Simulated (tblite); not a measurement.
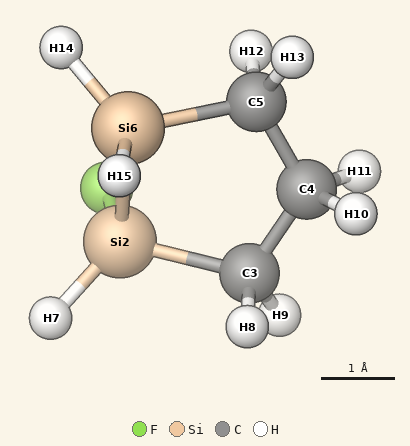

The starting structure (ball-and-stick view, seen at a tilt; atoms are numbered from 1 in the order of the input).

C3H9FSi2: geometry relaxation

- system: C3H9FSi2, SMILES F[Si@H]1CCC[SiH2]1
- method: GFN2-xTB geometry optimisation, gas phase (tblite 0.8.0)

It belongs to a series of runs on one base structure; here: constitutional isomer.

## Input
```
{"job": {"kind": "relax", "xc": "GFN2-xTB", "basis": "xTB"}, "charge": 0, "multiplicity": 1}
F     -1.321100     1.798600    -1.448700
Si    -1.045800     1.279800     0.101600
C     -1.216600    -0.565700     0.240900
C     -0.057200    -1.265100    -0.274200
C      1.166100    -0.521900    -0.490600
Si     1.172600     1.073400     0.468600
H     -1.709600     2.034400     1.146600
H     -1.307600    -0.768800     1.339500
H     -2.191300    -0.887500    -0.194300
H      0.167400    -2.111600     0.448000
H     -0.344300    -1.802400    -1.214300
H      1.204800    -0.215900    -1.573100
H      2.122900    -1.068200    -0.320300
H      1.946300     2.138100    -0.146000
H      1.409000     0.890800     1.894300
```

The first line tells a small driver script what to run in tblite; the rest is the geometry in Å.

Hardware: 1 CPU thread, shared host.

Command:
```bash
OMP_NUM_THREADS=1 python <driver script> task.json out
```

## Output
```
step      E/eV     max force
  0    -522.76355    4.643
  1    -523.18064    0.664
  2    -523.22235    0.620
  3    -523.29780    0.594
  4    -523.33046    0.618
  5    -523.38162    0.539
  6    -523.41515    0.413
  7    -523.43929    0.301
  8    -523.45270    0.290
  9    -523.46626    0.289
 10    -523.48031    0.290
 11    -523.48888    0.200
 12    -523.49222    0.126
 13    -523.49426    0.104
 14    -523.49658    0.117
 15    -523.49848    0.093
 16    -523.49958    0.081
 17    -523.50020    0.061
 18    -523.50084    0.095
 19    -523.50167    0.102
 20    -523.50246    0.068
 21    -523.50308    0.074
 22    -523.50363    0.065
 23    -523.50425    0.069
 24    -523.50481    0.056
 25    -523.50521    0.052
 26    -523.50553    0.050
 27    -523.50597    0.062
 28    -523.50678    0.098
 29    -523.50799    0.107
 30    -523.50918    0.077
 31    -523.50998    0.070
 32    -523.51069    0.069
 33    -523.51175    0.109
 34    -523.51371    0.163
 35    -523.51684    0.184
 36    -523.52038    0.189
 37    -523.52371    0.154
 38    -523.52624    0.153
 39    -523.52870    0.161
 40    -523.53134    0.242
 41    -523.53747    0.174
 42    -523.54966    0.248
 43    -523.56186    0.266
 44    -523.57206    0.290
 45    -523.57638    0.736
 46    -523.55096    0.964
 47    -523.61479    0.306
 48    -523.62977    0.243
 49    -523.64492    0.236
 50    -523.67121    0.278
 51    -523.68031    0.271
 52    -523.69861    0.279
 53    -523.70873    0.297
 54    -523.71574    0.207
 55    -523.72032    0.174
 56    -523.72438    0.147
 57    -523.72955    0.178
 58    -523.73438    0.174
 59    -523.73938    0.159
 60    -523.74361    0.139
 61    -523.74701    0.135
 62    -523.74913    0.117
 63    -523.75076    0.100
 64    -523.75253    0.086
 65    -523.75431    0.076
 66    -523.75562    0.101
 67    -523.75652    0.070
 68    -523.75721    0.069
 69    -523.75778    0.061
 70    -523.75822    0.066
 71    -523.75858    0.064
 72    -523.75888    0.042
 73    -523.75916    0.044
 74    -523.75936    0.034
 75    -523.75951    0.027
 76    -523.75963    0.025
 77    -523.75977    0.031
 78    -523.75991    0.028
 79    -523.76001    0.027
 80    -523.76008    0.022
 81    -523.76016    0.024
 82    -523.76026    0.027
 83    -523.76038    0.026
 84    -523.76049    0.030
 85    -523.76060    0.028
 86    -523.76072    0.029
 87    -523.76085    0.029
 88    -523.76098    0.025
 89    -523.76107    0.023
 90    -523.76112    0.023
 91    -523.76117    0.024
 92    -523.76124    0.021
 93    -523.76134    0.029
 94    -523.76146    0.033
 95    -523.76156    0.024
 96    -523.76161    0.014
 97    -523.76165    0.014
 98    -523.76169    0.017
 99    -523.76178    0.025
100    -523.76190    0.029
101    -523.76200    0.019
102    -523.76205    0.018
103    -523.76207    0.015
104    -523.76209    0.011
105    -523.76211    0.011
106    -523.76213    0.010
107    -523.76214    0.005
```

## Trajectory as extended XYZ (Å, eV, eV/Å), 7 of the 108 frames kept, from step=0 to step=107
```
15
Properties=species:S:1:pos:R:3:forces:R:3 step=0 energy=-522.76355
F    -1.3211    1.7986   -1.4487   -0.2070  -0.2450   0.9350
Si   -1.0458    1.2798    0.1016    0.2510   1.3740  -0.5290
C    -1.2166   -0.5657    0.2409   -3.2370   0.6840   1.5010
C    -0.0572   -1.2651   -0.2742   -0.0190  -4.6280  -0.3720
C     1.1661   -0.5219   -0.4906    3.0190   1.1080  -1.6340
Si    1.1726    1.0734    0.4686    0.0350   1.1930   0.3280
H    -1.7096    2.0344    1.1466   -0.5840   0.0840  -0.2550
H    -1.3076   -0.7688    1.3395   -0.1360   0.1810  -0.6850
H    -2.1913   -0.8875   -0.1943    0.6730  -0.1990   0.2100
H     0.1674   -2.1116    0.4480   -0.1110   0.5180  -0.6110
H    -0.3443   -1.8024   -1.2143    0.2040   0.2700   0.4150
H     1.2048   -0.2159   -1.5731    0.1590  -0.1540   0.7050
H     2.1229   -1.0682   -0.3203   -0.8070  -0.1200  -0.1800
H     1.9463    2.1381   -0.1460    0.4420  -0.0320   0.0480
H     1.4090    0.8908    1.8943    0.3190  -0.0340   0.1240
15
Properties=species:S:1:pos:R:3:forces:R:3 step=18 energy=-523.50084
F    -1.4835    1.8408   -1.3127    0.0170  -0.0110   0.0020
Si   -1.0544    1.3375    0.1717    0.0490   0.0200   0.0790
C    -1.2739   -0.5569    0.2752   -0.0140  -0.0030  -0.0190
C    -0.0522   -1.3324   -0.2674   -0.0180   0.0000  -0.0030
C     1.2218   -0.5001   -0.5198   -0.0030   0.0030   0.0160
Si    1.2224    1.1419    0.4630   -0.0060   0.0520   0.0170
H    -2.0126    2.0746    0.9879    0.0020  -0.0450   0.0000
H    -1.4012   -0.8096    1.3294   -0.0370   0.0270   0.0150
H    -2.1774   -0.9027   -0.2246   -0.0240  -0.0030  -0.0340
H     0.1887   -2.1318    0.4366    0.0030  -0.0020   0.0010
H    -0.3362   -1.8138   -1.2054    0.0120  -0.0290  -0.0010
H     1.2625   -0.2377   -1.5792    0.0050   0.0270  -0.0200
H     2.0982   -1.1188   -0.3331    0.0270  -0.0090   0.0210
H     2.1784    2.0954   -0.1082   -0.0110  -0.0240  -0.0370
H     1.6150    0.9217    1.8647   -0.0010  -0.0020  -0.0370
15
Properties=species:S:1:pos:R:3:forces:R:3 step=36 energy=-523.52038
F    -1.4062    1.9473   -1.1995   -0.0170  -0.0700   0.1360
Si   -1.0324    1.3238    0.2618   -0.0890  -0.0140  -0.0750
C    -1.3138   -0.5728    0.2144   -0.0130   0.1230  -0.0180
C    -0.0478   -1.3478   -0.2271   -0.0670  -0.0150   0.0550
C     1.2209   -0.5079   -0.4998   -0.0710  -0.0770  -0.0190
Si    1.2529    1.1557    0.4524   -0.1190  -0.0280  -0.0640
H    -2.0317    1.9824    1.0977    0.0490  -0.0040  -0.0040
H    -1.6012   -0.8952    1.2222    0.0420   0.0290  -0.1820
H    -2.1563   -0.8297   -0.4343    0.1230   0.0220   0.0620
H     0.1879   -2.0856    0.5420    0.0270   0.0080   0.0380
H    -0.2878   -1.9108   -1.1338    0.0600   0.0100   0.0430
H     1.2446   -0.2634   -1.5663    0.0330   0.0230   0.0550
H     2.0989   -1.1273   -0.3096   -0.0230   0.0240  -0.0310
H     2.1090    2.1019   -0.2668    0.0420   0.0190   0.0040
H     1.7585    1.0376    1.8247    0.0240  -0.0520   0.0000
15
Properties=species:S:1:pos:R:3:forces:R:3 step=54 energy=-523.71574
F    -1.6575    2.1822   -0.6952    0.0220   0.0710   0.0700
Si   -1.0334    1.2601    0.4952   -0.0800  -0.0350  -0.1880
C    -1.3137   -0.5289   -0.1369    0.0480   0.0690   0.1290
C    -0.0345   -1.3471    0.0295    0.0780   0.0860  -0.0640
C     1.1909   -0.5792   -0.4723    0.1040   0.0150  -0.0980
Si    1.2619    1.1517    0.3422    0.0240   0.0050  -0.0140
H    -1.8519    1.7035    1.6136   -0.0230  -0.0870   0.0770
H    -2.1325   -1.0480    0.3554   -0.1000   0.0010   0.0300
H    -1.5535   -0.4905   -1.1976   -0.1120   0.0730  -0.1120
H     0.0957   -1.5973    1.0817    0.0670  -0.0400   0.1260
H    -0.1353   -2.2819   -0.5240    0.0410  -0.1230   0.0060
H     1.1168   -0.4589   -1.5537   -0.1000   0.0180  -0.0780
H     2.0994   -1.1554   -0.3140    0.0380  -0.1230   0.1290
H     1.8404    2.1206   -0.5961    0.1170   0.0010   0.0530
H     2.1027    1.0771    1.5504   -0.1230   0.0710  -0.0680
15
Properties=species:S:1:pos:R:3:forces:R:3 step=71 energy=-523.75858
F    -1.7231    2.2799   -0.6055   -0.0190  -0.0090   0.0410
Si   -1.0383    1.2626    0.4630   -0.0010   0.0150  -0.0620
C    -1.3121   -0.5189   -0.1756   -0.0240  -0.0170  -0.0050
C    -0.0299   -1.3269    0.0445   -0.0190  -0.0060   0.0030
C     1.1986   -0.5911   -0.5009   -0.0070  -0.0180   0.0150
Si    1.2555    1.1638    0.2692    0.0120  -0.0080   0.0140
H    -1.8026    1.5464    1.6727    0.0030   0.0150   0.0100
H    -2.1469   -1.0256    0.3096   -0.0020   0.0000  -0.0080
H    -1.5433   -0.4933   -1.2436    0.0140   0.0020   0.0180
H     0.0999   -1.5015    1.1176    0.0170   0.0070  -0.0260
H    -0.1222   -2.3085   -0.4311    0.0130   0.0170  -0.0110
H     1.1149   -0.5240   -1.5882    0.0000   0.0150   0.0170
H     2.0969   -1.1729   -0.2960    0.0100  -0.0070   0.0130
H     1.9661    2.1034   -0.6041    0.0030  -0.0110  -0.0140
H     1.9820    1.1146    1.5463   -0.0010   0.0060  -0.0050
15
Properties=species:S:1:pos:R:3:forces:R:3 step=89 energy=-523.76107
F    -1.7805    2.2830   -0.5692    0.0060   0.0040   0.0100
Si   -1.0392    1.2647    0.4577    0.0110  -0.0120  -0.0080
C    -1.3123   -0.5142   -0.1885   -0.0090  -0.0100   0.0090
C    -0.0349   -1.3280    0.0412   -0.0100   0.0000   0.0030
C     1.2040   -0.5967   -0.4855   -0.0080   0.0000  -0.0040
Si    1.2554    1.1678    0.2603   -0.0030   0.0030   0.0020
H    -1.7580    1.5342    1.6991   -0.0080   0.0020   0.0010
H    -2.1551   -1.0192    0.2856    0.0140   0.0040  -0.0180
H    -1.5301   -0.4832   -1.2593    0.0050  -0.0010   0.0190
H     0.0860   -1.5101    1.1133   -0.0060   0.0010  -0.0040
H    -0.1246   -2.3049   -0.4440    0.0030   0.0040   0.0020
H     1.1352   -0.5325   -1.5735    0.0140  -0.0030  -0.0130
H     2.0986   -1.1795   -0.2653   -0.0100   0.0010   0.0110
H     1.9761    2.0780   -0.6356   -0.0030   0.0070  -0.0040
H     1.9752    1.1486    1.5417    0.0040   0.0000  -0.0060
15
Properties=species:S:1:pos:R:3:forces:R:3 step=107 energy=-523.76214
F    -1.7902    2.3027   -0.5181    0.0010  -0.0030   0.0040
Si   -1.0387    1.2588    0.4750    0.0000   0.0010  -0.0010
C    -1.3129   -0.5077   -0.2024    0.0050  -0.0010   0.0000
C    -0.0431   -1.3287    0.0402    0.0020  -0.0020   0.0000
C     1.2077   -0.6060   -0.4712   -0.0010  -0.0010   0.0000
Si    1.2527    1.1721    0.2439   -0.0040   0.0020   0.0020
H    -1.7461    1.4987    1.7294    0.0010   0.0000  -0.0030
H    -2.1666   -1.0171    0.2452    0.0020   0.0040   0.0000
H    -1.5076   -0.4593   -1.2764   -0.0020   0.0000   0.0000
H     0.0638   -1.5124    1.1135   -0.0030   0.0000  -0.0020
H    -0.1322   -2.3046   -0.4469    0.0020   0.0010   0.0020
H     1.1691   -0.5640   -1.5619   -0.0010   0.0000  -0.0020
H     2.0950   -1.1854   -0.2156   -0.0020  -0.0020   0.0000
H     1.9412    2.0763   -0.6836    0.0000   0.0020  -0.0020
H     2.0034    1.1847    1.5069    0.0010   0.0000   0.0010
```

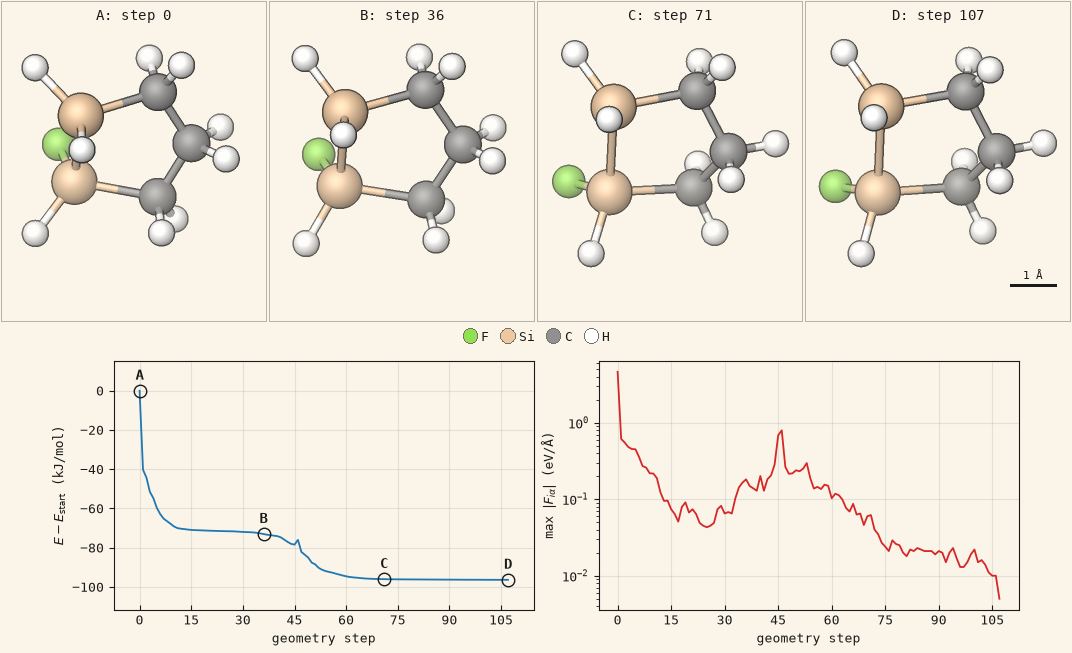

Frames of the relaxation (ball-and-stick view, seen at a tilt) above the curves, on which the letters mark them (steps are counted from 0).

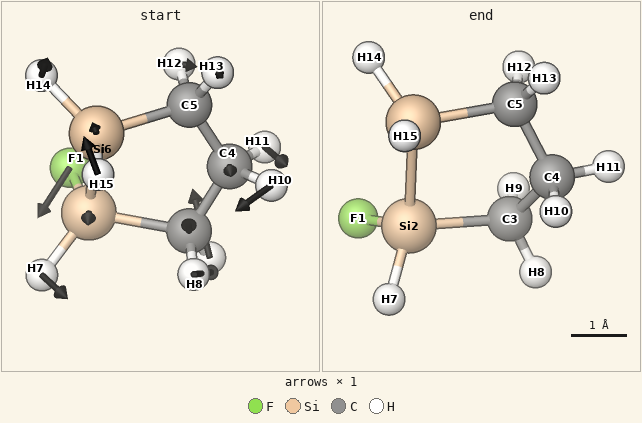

Before (left) and after (right) the relaxation, at one scale (ball-and-stick view, seen at a tilt). The black arrows give the displacements, at true length. Over 107 geometry steps the energy falls by 96.3 kJ/mol. The largest force component goes from 4.6 to 0.005 eV/Å. The atom that moves furthest after the best rigid fit is H8 (1.43 Å). By element the largest moves are H 1.43 Å, F 1.15 Å, C 0.47 Å, Si 0.37 Å. Among the contacts that change: C3–C4 1.449 → 1.531 Å, C5–Si6 1.861 → 1.917 Å, Si2–C3 1.859 → 1.912 Å, Si2–Si6 2.258 → 2.305 Å. Among the angles that change: F1–Si2–H7 115.8° → 101.3°, Si6–Si2–H7 112.3° → 125.0°, Si2–C3–H8 105.1° → 113.5°. (Atoms are counted from 1 in the order of the input.)

## Results in brief

| quantity | value |
| --- | --- |
| outcome | converged |
| total energy | −523.7621 eV |
| peak memory | 0.18 GiB |
